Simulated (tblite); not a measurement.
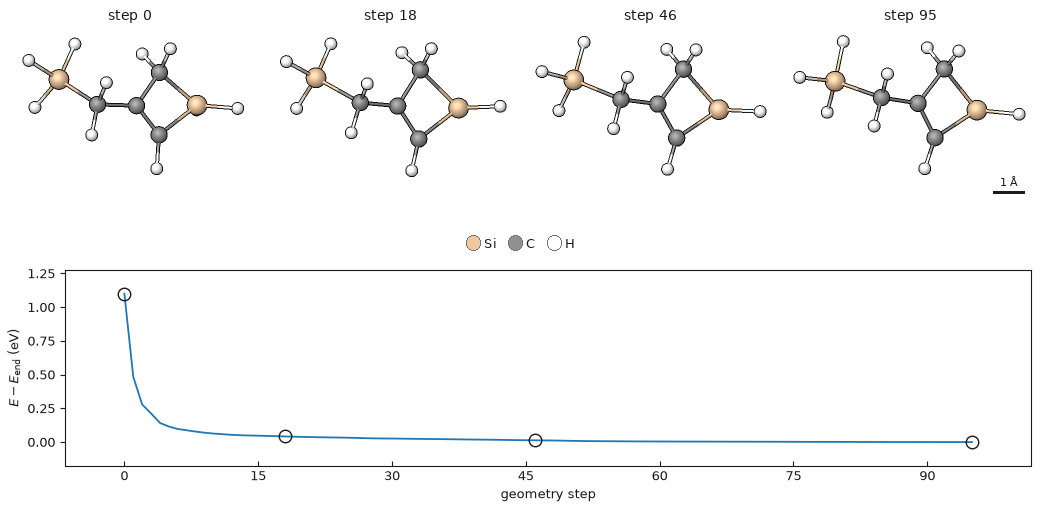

Frames of a relaxation of C4H10Si2, marked on the history of the run. The picture is a ball-and-stick view, seen at a tilt.

Computed with GFN2-xTB geometry optimisation, gas phase in tblite. 

Q: What happens along the run?

A: The atom that moves furthest after the best rigid fit is an H atom (0.63 Å). Largest moves by element: H 0.63 Å, C 0.26 Å, Si 0.17 Å. Among the contacts that change: C–Si 1.798 → 1.927 Å, C–Si 1.822 → 1.912 Å, C–C 1.447 → 1.510 Å, C–Si 1.815 → 1.877 Å. Bond angles that change, for instance: Si–C–H 118.3° → 109.0°, Si–C–H 129.8° → 138.4°, C–C–C 96.1° → 104.8°. Among other motions, torsion angles change about C–Si by about 25°. After 95 geometry steps the energy has fallen by 1.101 eV. Cost: 1.8 s on 1 thread of Intel(R) Xeon(R) Processor @ 2.50GHz, with other jobs on the host. From step 0 to 18: an H atom moves most (0.19 Å), energy −1.059 eV. From step 18 to 46: an H atom moves most (0.36 Å), energy −0.029 eV. From step 46 to 95: an H atom moves most (0.30 Å), energy −0.013 eV.

```tsv
step	E − E(0), eV
0	0.0000
1	-0.6172
2	-0.8224
3	-0.8888
4	-0.9592
5	-0.9855
6	-1.0038
7	-1.0135
8	-1.0230
9	-1.0313
10	-1.0376
14	-1.0518
19	-1.0606
23	-1.0661
28	-1.0732
32	-1.0761
37	-1.0801
41	-1.0831
46	-1.0876
50	-1.0912
55	-1.0946
59	-1.0961
64	-1.0970
68	-1.0975
73	-1.0983
77	-1.0991
82	-1.0996
86	-1.1001
91	-1.1005
95	-1.1006
```
